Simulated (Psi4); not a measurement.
**CH6N+ (methanamine, conjugate acid) at PBE0/def2-TZVP**

Aim: the energy change on altering one bond length of CH6N+ (methanamine, conjugate acid) at PBE0/def2-TZVP, from 2 runs. 

The results are computed with Psi4 1.11.

1 further run of the same task is left out (set aside as unsound or not needed).

## (1) Starting point

The species is CH6N+ (8 atoms), meant as a singlet with charge +1. As SMILES, `C[NH3+]`. The shape is that of a PBE0-D4/def2-TZVP optimisation.

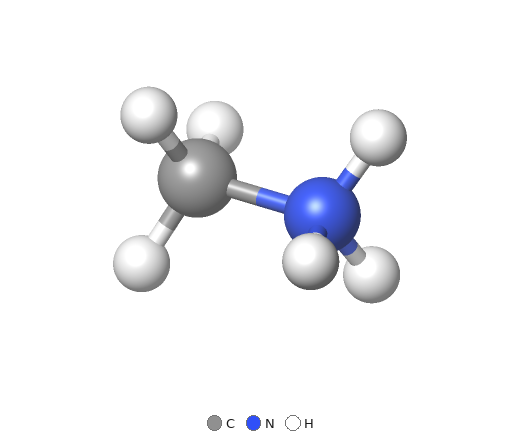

The structure, seen from a chosen angle (carbon grey, nitrogen blue, hydrogen white).

## (2) Energy and gradient at PBE0/def2-TZVP

The input, calc.py:

```python
import psi4

psi4.set_memory('1600 MB')
psi4.set_num_threads(1)
psi4.set_output_file('ch6n.out', False)

m = psi4.geometry("""
1 1
C
N 1 1.497058
H 1 1.087487 2 108.48527
H 1 1.087551 3 110.43011 2 -118.76609
H 1 1.08741 3 110.44299 4 -122.45429
H 2 1.022571 1 111.43576 5 59.97716
H 2 1.022637 6 107.43492 1 122.32759
H 2 1.022562 6 107.44058 7 115.33634
symmetry c1
""")

options = {'basis': 'def2-TZVP', 'reference': 'rks', 'puream': True, 'e_convergence': 1e-09, 'd_convergence': 1e-08, 'scf_type': 'pk', 'dft_radial_points': 99, 'dft_spherical_points': 590}
psi4.set_options(options)

energy_value, wavefunction = psi4.gradient('pbe0', return_wfn=True)
print('gradient / Eh bohr^-1')
print(energy_value.np.round(6))
print(f'energy = {wavefunction.energy():.10f} Eh')
for k, v in sorted(psi4.core.scalar_variables().items()):
    print(f'{k:45s} {v:18.10f}')
```

Started as:

```bash
python calc.py
```

ch6n.out:

```text
[...]
  Running in c1 symmetry.
[...]
  Nuclear repulsion =   47.967515028754981
[...]
  Multiplicity = 1
[...]
  Nalpha       = 9
  Nbeta        = 9
[...]
    Number of basis functions: 98
[...]
   @RKS iter   1:   -95.97230498567916    2.85098e-02   6.26197e-03 DIIS/ADIIS
[...]
   @RKS iter   9:   -96.13453684033215   -1.13403e-11   3.93884e-09 DIIS
[...]
    Orbital Energies [Eh]
    ---------------------
    Doubly Occupied:
       1A    -14.731122     2A    -10.482604     3A     -1.252916
       4A     -0.957535     5A     -0.823963     6A     -0.823938
       7A     -0.724536     8A     -0.637596     9A     -0.637550
[...]
  @RKS Final Energy:   -96.13453684033215
   => Energetics <=
    Nuclear Repulsion Energy =             47.9675150287549812
    One-Electron Energy =                -218.3585825758987653
    Two-Electron Energy =                  85.0452823343468651
    DFT Exchange-Correlation Energy =     -10.7887516275352215
    Empirical Dispersion Energy =           0.0000000000000000
    VV10 Nonlocal Energy =                  0.0000000000000000
    Total Energy =                        -96.1345368403321459
[...]
 Multipole Moments:
 ------------------------------------------------------------------------------------
     Multipole            Electronic (a.u.)      Nuclear  (a.u.)        Total (a.u.)
 ------------------------------------------------------------------------------------
 L = 1.  Multiply by 2.5417464519 to convert [e a0] to [Debye]
 Dipole X            :         -0.0001547            0.0001089           -0.0000458
 Dipole Y            :         -0.0000609            0.0000897            0.0000289
 Dipole Z            :          1.0689449           -0.1992351            0.8697099
 Magnitude           :                                                    0.8697099
[...]
  -Total Gradient:
     Atom            X                  Y                   Z
    ------   -----------------  -----------------  -----------------
       1       -0.000097229408    -0.000010757101     0.000002255358
       2        0.000063415875    -0.000020537105     0.000010373890
       3        0.000009112915    -0.000014033993     0.000007273863
       4        0.000029938566    -0.000002996753    -0.000001969227
       5        0.000050209907     0.000029268637     0.000024864059
       6       -0.000006537191     0.000019309577    -0.000017775656
       7       -0.000029159058     0.000012159416    -0.000003203905
       8       -0.000019676473    -0.000012438302    -0.000021854936
[...]
```

On the terminal:

```text
Memory set to   1.490 GiB by Python driver.
  Threads set to 1 by Python driver.
gradient / Eh bohr^-1
[[-9.7e-05 -1.1e-05  2.0e-06]
 [ 6.3e-05 -2.1e-05  1.0e-05]
 [ 9.0e-06 -1.4e-05  7.0e-06]
 [ 3.0e-05 -3.0e-06 -2.0e-06]
 [ 5.0e-05  2.9e-05  2.5e-05]
 [-7.0e-06  1.9e-05 -1.8e-05]
 [-2.9e-05  1.2e-05 -3.0e-06]
 [-2.0e-05 -1.2e-05 -2.2e-05]]
energy = -96.1345368403 Eh
CURRENT ENERGY                                    -96.1345368403
CURRENT REFERENCE ENERGY                          -96.1345368403
DD SOLVATION ENERGY                                 0.0000000000
DFT FUNCTIONAL TOTAL ENERGY                       -96.1345368403
DFT TOTAL ENERGY                                  -96.1345368403
DFT VV10 ENERGY                                     0.0000000000
DFT XC ENERGY                                     -10.7887516275
GRID ELECTRONS ALPHA                                8.9999999780
GRID ELECTRONS BETA                                 8.9999999780
GRID ELECTRONS TOTAL                               17.9999999560
NUCLEAR REPULSION ENERGY                           47.9675150288
ONE-ELECTRON ENERGY                              -218.3585825759
PCM POLARIZATION ENERGY                             0.0000000000
PE ENERGY                                           0.0000000000
SCF ITERATION ENERGY                              -96.1345368403
SCF ITERATIONS                                      9.0000000000
SCF TOTAL ENERGY                                  -96.1345368403
TWO-ELECTRON ENERGY                                85.0452823343
XC GRID RADIAL POINTS                              99.0000000000
XC GRID SPHERICAL POINTS                          590.0000000000
XC GRID TOTAL POINTS                           444198.0000000000
```

It took 24 s on 1 thread of Intel Xeon Platinum 8488C (Sapphire Rapids), shared host; peak memory 0.82 GiB.

## (3) The distorted shape

The input, job.inp:

```
memory 1600 MB

molecule {
  1 1
  C     -1.93132845     0.90243871    -1.23520247
  N     -1.09266799    -0.18906710     1.23637032
  H     -1.58342987    -0.48424232    -2.71145652
  H     -3.93765067     1.33027271    -1.11123644
  H     -0.85286175     2.61509750    -1.59065996
  H     -1.38217403     1.05040427     2.69032560
  H      2.29582827    -0.97377587     1.19487383
  H     -2.05737318    -1.80988520     1.65626747
  units bohr
  symmetry c1
  no_reorient
  no_com
}

set basis def2-TZVP
set puream true
set e_convergence 1e-09
set d_convergence 1e-08
set scf_type pk
set dft_radial_points 99
set dft_spherical_points 590

E, wfn = gradient('pbe0', return_wfn=True)
oeprop(wfn, 'MULLIKEN_CHARGES', 'MAYER_INDICES', 'QUADRUPOLE', title='PBE0')
```

Started as:

```bash
psi4 job.inp job.out -n 1
```

job.out (excerpt; [...] marks lines left out):

```text
[...]
  Running in c1 symmetry.
[...]
  Nuclear repulsion =   45.690514332444060
[...]
  Multiplicity = 1
[...]
  Nalpha       = 9
  Nbeta        = 9
[...]
    Number of basis functions: 98
[...]
   @RKS iter   1:   -95.73407091135772    6.31691e-03   7.14179e-03 ADIIS/DIIS
[...]
   @RKS iter  11:   -95.99829697011718   -2.18847e-12   2.86596e-09 DIIS
[...]
  @RKS Final Energy:   -95.99829697011718
   => Energetics <=
    Nuclear Repulsion Energy =             45.6905143324440601
    One-Electron Energy =                -214.2866400404605542
    Two-Electron Energy =                  83.2533700264885681
    DFT Exchange-Correlation Energy =     -10.6555412885892427
    Empirical Dispersion Energy =           0.0000000000000000
    VV10 Nonlocal Energy =                  0.0000000000000000
    Total Energy =                        -95.9982969701171811
[...]
  -Total Gradient:
     Atom            X                  Y                   Z
    ------   -----------------  -----------------  -----------------
       1       -0.016823300568     0.007402237872    -0.009331405858
       2       -0.050709756073     0.007015604381     0.013661087962
       3        0.001453347637    -0.000581251656     0.000665025612
       4        0.003991900317    -0.000198230543    -0.002084160196
       5        0.001433375098    -0.000627986002     0.000669100832
       6       -0.010416499109     0.000981841986    -0.000320715420
       7        0.080853786661    -0.017668204778    -0.003908873781
       8       -0.009782791233     0.003676005782     0.000649855584
[...]
 Multipole Moments:
 ------------------------------------------------------------------------------------
     Multipole            Electronic (a.u.)      Nuclear  (a.u.)        Total (a.u.)
[...]
  Mulliken Charges: (a.u.)
   Center  Symbol    Alpha    Beta     Spin     Total
       1     C     3.14500  3.14500  0.00000 -0.28999
       2     N     3.69983  3.69983  0.00000 -0.39966
       3     H     0.39955  0.39955  0.00000  0.20090
       4     H     0.39494  0.39494  0.00000  0.21012
       5     H     0.39955  0.39955  0.00000  0.20090
       6     H     0.33330  0.33330  0.00000  0.33340
       7     H     0.29453  0.29453  0.00000  0.41094
       8     H     0.33330  0.33330  0.00000  0.33340
   Total alpha =  9.00000, Total beta =  9.00000, Total charge =  1.00000
[...]
```

Wall time 26 s (1 thread of Intel Xeon Platinum 8488C (Sapphire Rapids), shared host); peak memory 0.82 GiB.

## (4) Results

At PBE0/def2-TZVP:

| quantity | value |
| --- | --- |
| first shape: total energy | -96.13454 Eh |
| first shape: HOMO energy | -17.35 eV |
| first shape: LUMO energy | -5.32 eV |
| first shape: HOMO–LUMO gap | 12.03 eV |
| first shape: largest force on an atom | 0.005 eV/Å |
| distorted shape: total energy | -95.99830 Eh |
| distorted shape: HOMO energy | -16.08 eV |
| distorted shape: LUMO energy | -9.98 eV |
| distorted shape: HOMO–LUMO gap | 6.10 eV |
| distorted shape: largest force on an atom | 4.261 eV/Å |
| energy change with the N2–H7 bond stretched from 1.023 to 1.841 Å | 3.707 eV |

In words: With the N2–H7 bond stretched from 1.023 to 1.841 Å the energy rises by 3.71 eV (358 kJ/mol).
